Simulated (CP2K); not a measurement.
**CHClF2 (SMILES FC(F)Cl): AM1**

What is the vertical singlet–triplet gap of CHClF2 at AM1? 

The calculation is run with CP2K 2026.2.

4 further runs of the same task are left out: 1 that didn't finish, 3 set aside as unsound or not needed.

## Step 1: The structure to begin with

CHClF2: 5 atoms, total charge 0, spin state singlet. SMILES: `FC(F)Cl`. The shape is that of a PBE0-D4/def2-TZVP optimisation.

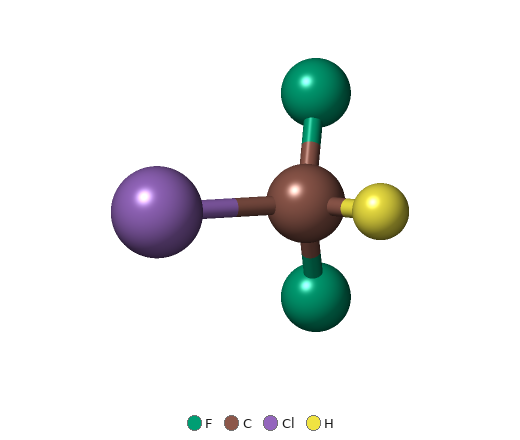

Viewed from a chosen angle; fluorine teal, carbon brown, chlorine purple, hydrogen yellow.

## Step 2: Energy and forces at AM1

molecule.xyz

```xyz
5

F      0.038900    -0.568100     1.222300
C      0.109400     0.023600     0.028300
F      0.844200    -0.745900    -0.776900
Cl    -1.511000     0.208900    -0.640800
H      0.568600     1.007800     0.125800
```

mol.inp

```
&GLOBAL
    PROJECT mol
    RUN_TYPE ENERGY_FORCE
    PRINT_LEVEL MEDIUM
&END GLOBAL

&FORCE_EVAL
    METHOD QUICKSTEP
    &DFT
        CHARGE 0
        MULTIPLICITY 1
        # Quickstep
        &QS
            METHOD AM1
            EPS_DEFAULT 1.0E-10
            &SE
                &COULOMB
                    CUTOFF [angstrom] 50
                    RC_RANGE [angstrom] 0
                &END COULOMB
                &EXCHANGE
                    CUTOFF [angstrom] 50
                    RC_RANGE [angstrom] 0
                &END EXCHANGE
            &END SE
        &END QS
        # cluster boundary conditions
        &POISSON
            PERIODIC NONE
            POISSON_SOLVER ANALYTIC
        &END POISSON
        # self-consistent field
        &SCF
            SCF_GUESS ATOMIC
            EPS_SCF 1.0E-06
            MAX_SCF 150
            &DIAGONALIZATION
                ALGORITHM STANDARD
            &END DIAGONALIZATION
            &MIXING
                METHOD DIRECT_P_MIXING
                ALPHA 0.4
            &END MIXING
        &END SCF
        # extra output
        &PRINT
            &MOMENTS
                PERIODIC F
                REFERENCE COM
                MAX_MOMENT 1
            &END MOMENTS
            &MO ON
                ENERGIES T
                OCCUPATION_NUMBERS T
                NDIGITS 6
                &EACH
                    QS_SCF 0
                &END EACH
                ADD_LAST NUMERIC
            &END MO
            &HIRSHFELD OFF
            &END HIRSHFELD
        &END PRINT
    &END DFT
    &SUBSYS
        &CELL
            ABC [angstrom] 18.4 17.8 18
            PERIODIC NONE
        &END CELL
        &TOPOLOGY
            COORD_FILE_NAME molecule.xyz
            COORD_FILE_FORMAT XYZ
            &CENTER_COORDINATES
            &END CENTER_COORDINATES
        &END TOPOLOGY
    &END SUBSYS
    &PRINT
        &FORCES ON
        &END FORCES
    &END PRINT
&END FORCE_EVAL
```

The run is started by

```sh
$ OMP_NUM_THREADS=1 cp2k.psmp -i mol.inp > mol.out 2>&1
```

The log of the run:

```text
CP2K| version string:                                       CP2K version 2026.2
[...]
 GLOBAL| Method name                                                        CP2K
[...]
 GLOBAL| Run type                                                   ENERGY_FORCE
[...]
                             - Atoms:                                          5
[...]
                             - Spherical basis functions:                     17
[...]
 Number of electrons:                                                         26
[...]
     1 P_Mix/Diag. 0.40E+00    0.0     0.72810976       -50.7015150593 -5.07E+01
[...]
    18 DIIS/Diag.  0.13E-06    0.0     0.00000044       -54.6202015642 -1.67E-11
  *** SCF run converged in    18 steps ***
  Core-core repulsion energy [eV]:                           1698.66876473313732
  Core Hamiltonian energy [eV]:                             -2467.75945472823423
  Two-electron integral energy [eV]:                        -1434.40116217931541
  Electronic energy [eV]:                                   -3184.96003581789182
  Total energy [eV]:                                        -1486.29127108475473
  Atomic reference energy [eV]:                              1481.55708657707169
  Heat of formation [kcal/mol]:                              -109.17289693420808
[...]
 SE_DIPOLE| Moment [Debye]         -0.76060871      -1.37316972      -0.18378998
 SE_DIPOLE| Derivative [a.u.]       0.00000000       0.00000000       0.00000000
 ENERGY| Total FORCE_EVAL ( QS ) energy [hartree]            -54.620201564157398
 FORCES| Atomic forces [hartree/bohr]
 FORCES|   Atom     x               y               z               |f|
 FORCES|      1  8.06502738E-03 -3.08909511E-02  4.48152980E-02   5.50245987E-02
 FORCES|      2 -1.83271640E-02  2.52523732E-02 -9.51490710E-03   3.26205572E-02
 FORCES|      3  3.48538646E-02 -3.68611895E-02 -2.16083261E-02   5.51403566E-02
 FORCES|      4 -3.23417603E-02  1.18126795E-02 -1.40822707E-02   3.71999893E-02
 FORCES|      5  7.75003229E-03  3.06870880E-02  3.90205835E-04   3.16530035E-02
 FORCES| Sum    -9.29811783E-16 -2.22044605E-16 -1.80411242E-16
 FORCES| Total atomic force                                       9.72831935E-16
[...]
```

It took 0.84 s on 1 thread of Intel Xeon Platinum 8488C (Sapphire Rapids), shared host; peak memory 0.19 GiB.

## Step 3: The triplet at the same level

molecule.xyz is that of step 2.

gas.inp

```
&GLOBAL
 PROJECT gas
 RUN_TYPE ENERGY_FORCE
 PRINT_LEVEL MEDIUM
&END GLOBAL
&FORCE_EVAL
 METHOD Quickstep
 &DFT
  CHARGE 0
  MULTIPLICITY 3
  UNRESTRICTED_KOHN_SHAM T
  ! Quickstep
  &QS
   METHOD AM1
   EPS_DEFAULT 1.0E-10
   &SE
    &COULOMB
     CUTOFF [angstrom] 50
     RC_RANGE [angstrom] 0
    &END COULOMB
    &EXCHANGE
     CUTOFF [angstrom] 50
     RC_RANGE [angstrom] 0
    &END EXCHANGE
   &END SE
  &END QS
  ! isolated system
  &POISSON
   PERIODIC NONE
   POISSON_SOLVER ANALYTIC
  &END POISSON
  &SCF
   SCF_GUESS ATOMIC
   EPS_SCF 1.0E-06
   MAX_SCF 50
   &OT ON
    MINIMIZER CG
    PRECONDITIONER FULL_ALL
   &END OT
   &OUTER_SCF
    EPS_SCF 1.0E-06
    MAX_SCF 10
   &END OUTER_SCF
  &END SCF
  &PRINT
   &MOMENTS
    PERIODIC F
    REFERENCE COM
    MAX_MOMENT 1
   &END MOMENTS
   &MO_CUBES
    NLUMO 3
    NHOMO -1
    WRITE_CUBE F
   &END MO_CUBES
   &HIRSHFELD OFF
   &END HIRSHFELD
  &END PRINT
 &END DFT
 &SUBSYS
  ! box in angstrom
  &CELL
   ABC [angstrom] 18.4 17.8 18
   PERIODIC NONE
  &END CELL
  &TOPOLOGY
   COORD_FILE_NAME molecule.xyz
   COORD_FILE_FORMAT XYZ
   &CENTER_COORDINATES
   &END CENTER_COORDINATES
  &END TOPOLOGY
 &END SUBSYS
 &PRINT
  &FORCES ON
  &END FORCES
 &END PRINT
&END FORCE_EVAL
```

The run is started by

```sh
$ OMP_NUM_THREADS=1 cp2k.psmp gas.inp > gas.out
```

The log of the run:

```text
CP2K| version string:                                       CP2K version 2026.2
[...]
 GLOBAL| Method name                                                        CP2K
[...]
 GLOBAL| Run type                                                   ENERGY_FORCE
[...]
                             - Atoms:                                          5
[...]
                             - Spherical basis functions:                     17
[...]
 Number of electrons:                                                         14
[...]
     1 OT CG       0.15E+00    0.0     0.19764998       -51.2944837587 -5.13E+01
[...]
    18 OT CG       0.97E+00    0.0     0.00000046       -54.4799594736 -4.83E-10
  *** SCF run converged in    18 steps ***
  Core-core repulsion energy [eV]:                           1698.66876473313732
  Core Hamiltonian energy [eV]:                             -2451.90317711736498
  Two-electron integral energy [eV]:                        -1458.48135468327473
  Electronic energy [eV]:                                   -3181.14385445900234
  Total energy [eV]:                                        -1482.47508972586479
  Atomic reference energy [eV]:                              1481.55708657707169
  Heat of formation [kcal/mol]:                               -21.16965719984692
[...]
 SE_DIPOLE| Moment [Debye]          1.59247630      -1.84460737       0.80581063
 SE_DIPOLE| Derivative [a.u.]       0.00000000       0.00000000       0.00000000
 *** WARNING in qs_scf_post_se.F:140 :: Printing of MO cube files not ***
 *** implemented for Semi-Empirical method.                           ***
 ENERGY| Total FORCE_EVAL ( QS ) energy [hartree]            -54.479959473646872
 FORCES| Atomic forces [hartree/bohr]
 FORCES|   Atom     x               y               z               |f|
 FORCES|      1  1.30607560E-02 -2.85004685E-02  4.90958736E-02   5.82517369E-02
 FORCES|      2  2.54525544E-02  4.15783922E-03  9.98999182E-03   2.76571888E-02
 FORCES|      3  4.15612331E-02 -3.48486721E-02 -2.15668370E-02   5.83686089E-02
 FORCES|      4 -8.52474255E-02  2.59657539E-02 -3.66464475E-02   9.63551039E-02
 FORCES|      5  5.17288193E-03  3.32255474E-02 -8.72580917E-04   3.36371388E-02
 FORCES| Sum    -1.31838984E-15 -3.33066907E-16 -1.88737914E-15
 FORCES| Total atomic force                                       2.32621696E-15
[...]
```

It took 2 s on 1 thread of Intel Xeon Platinum 8488C (Sapphire Rapids), shared host; peak memory 0.19 GiB.

## Step 4: Results

Level: AM1.

| quantity | value |
| --- | --- |
| singlet: total energy | -54.62020 Eh |
| singlet: dipole moment | 1.58 D |
| singlet: HOMO energy | -12.31 eV |
| singlet: heat of formation at this unrelaxed shape | -109.2 kcal/mol |
| singlet: largest force on an atom | 2.835 eV/Å |
| triplet: total energy | -54.47996 Eh |
| triplet: dipole moment | 2.57 D |
| triplet: heat of formation at this unrelaxed shape | -21.2 kcal/mol |
| triplet: largest force on an atom | 4.955 eV/Å |
| vertical energy of the triplet above the singlet | 3.816 eV |

**Reading.** At this shape the triplet lies 3.82 eV (88 kcal/mol) above the singlet. The largest force (singlet) is 2.84 eV/Å: the shape isn't a stationary point for this species at this level.
